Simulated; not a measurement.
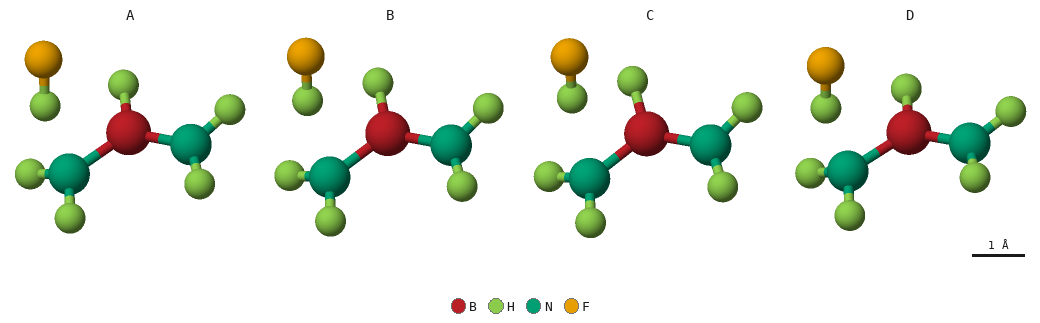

4 geometries from one relaxation of BN2H6F, in shuffled order. A ball-and-stick model, seen from a free direction.

The run prepares an end point of a later path (reaction) calculation, from a guessed geometry.

Theory: RKS LDA/def2-SVP. Set-up: no spin polarisation; force threshold 0.03 eV/Å; at most 50 steps.

Q: Order the frames from highest to lowest energy.

A: C, B, A, D. They are steps 0, 1, 2, 5, at +6.72 kcal/mol, +2.67 kcal/mol, +0.90 kcal/mol relative to the last. The largest move after the best rigid fit is that of an H atom, 0.54 Å. Largest moves by element: H 0.54 Å, F 0.34 Å, N 0.15 Å, B 0.13 Å. Some distances before and after: F–H 0.945 → 0.973 Å, B–H 1.198 → 1.218 Å, B–N 1.425 → 1.440 Å. Bond angles that change, for instance: H–B–N 113.4° → 117.8°, B–N–H 123.9° → 120.9°, B–N–H 120.6° → 118.2°. After 5 geometry steps the energy has fallen by 6.72 kcal/mol. The largest force component goes from 0.65 to 0.03 eV/Å.

The LDA/def2-SVP relaxation behind this (10 atoms in its input) took 5.8 s on 2 threads of Intel Xeon Platinum 8375C (Ice Lake), with a peak memory of 0.13 GiB. The host was shared, so the time is rough. The program was a development build.
